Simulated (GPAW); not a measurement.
SnBH5O: atomisation calculation

- system: SnBH5O
- method: PBE/plane waves, scalar-relativistic datasets (GPAW 26.7.0)

The geometry comes from this level: GFN2-xTB.

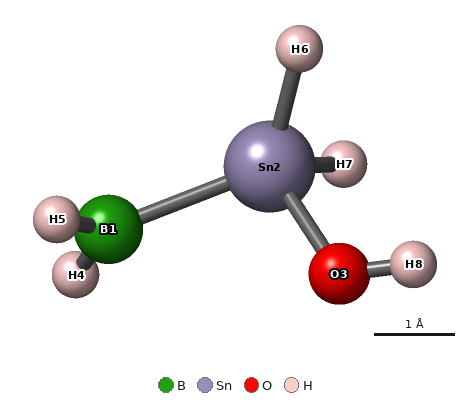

The structure as given in the input (ball-and-stick view, seen at a tilt; atoms are numbered from 1 in the order of the input). Sticks mark near contacts.

Input file (run_atomise.py)
```python
from ase import Atoms
from gpaw import GPAW, PW

# Structure
atoms = Atoms('BSnOHHHHH',
    positions=[[ -1.110820,   0.579810,  -1.123960],
               [  0.504850,   0.297070,   0.324510],
               [  0.234230,  -1.623440,   0.736900],
               [ -0.878270,   0.641730,  -2.260860],
               [ -2.209820,   0.636360,  -0.751570],
               [  0.488470,   1.073370,   1.832650],
               [  2.136310,   0.408480,  -0.126010],
               [  0.835060,  -2.013390,   1.368340]])
atoms.center(vacuum=4.5)

# Ground state
calc = GPAW(mode={'name': 'pw', 'ecut': 400},
            symmetry='off',
            maxiter=100,
            xc='PBE',
            txt='run.txt')
atoms.calc = calc

e = atoms.get_potential_energy()
e_mol = {'PBE': e}

# Free atoms in the same box, Hund's rule
e_atom = {}
for symbol in sorted(set(atoms.symbols)):
    atom = Atoms(symbol, cell=atoms.cell, pbc=atoms.pbc)
    atom.center()
    atom.calc = GPAW(mode=PW(400),
                     maxiter=150,
                     xc='PBE',
                     hund=True,
                     symmetry='off',
                     txt=f'{symbol}_atom.txt')
    e = atom.get_potential_energy()
    e_atom[symbol] = {'PBE': e}

atomisation = {xc: sum(e_atom[x][xc] for x in atoms.symbols) - e_mol[xc] for xc in e_mol}
for xc, de in atomisation.items():
    print(f'{xc:32} {de:9.3f} eV')
```

Hardware: 1 thread of AMD EPYC (Zen 5), 32 GiB of memory available, shared host.

Run as:
```bash
python3 -u run_atomise.py | tee run_atomise.out
```

Log
```
PBE                                 23.536 eV
```

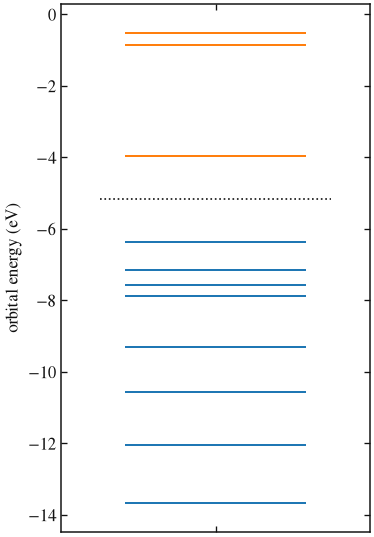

Orbital energies near the frontier; the dotted line parts filled from empty levels, and levels within 0.02 eV of each other stand side by side. Highest filled −6.38 eV, lowest empty −3.97 eV, 2.41 eV apart.

Summary

```csv
quantity,value
outcome,converged
energy relative to the program's reference atoms,−30.4923 eV
atomisation energy,23.536 eV
HOMO,−6.38 eV
LUMO,−3.97 eV
dipole moment,1.48 D
wall time,46 s
peak memory,1.5 GiB
```
